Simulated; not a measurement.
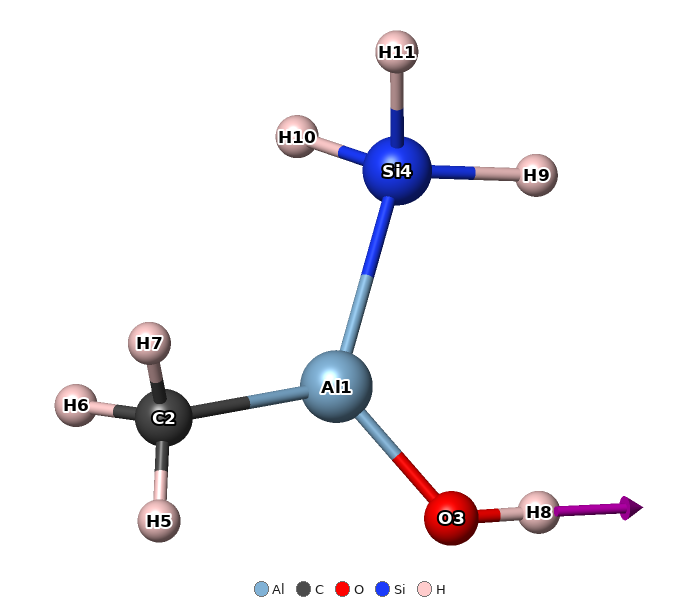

The arrows show one normal mode. Harmonic vibrations computed with RKS PBE0-D4/def2-TZVP at a stationary point of the same level.

Question: Describe the motion.

Answer: Mostly O–H stretching.

Question: At what wavenumber does it lie?

Answer: 3957 cm⁻¹; it is mode 27 of 27 counted from the lowest.

The PBE0-D4/def2-TZVP vibrational analysis behind this (11 atoms in its input) needed 52 s (wall time) on 8 threads of Arm Neoverse V2. The host was shared with other jobs. The program was a development build.
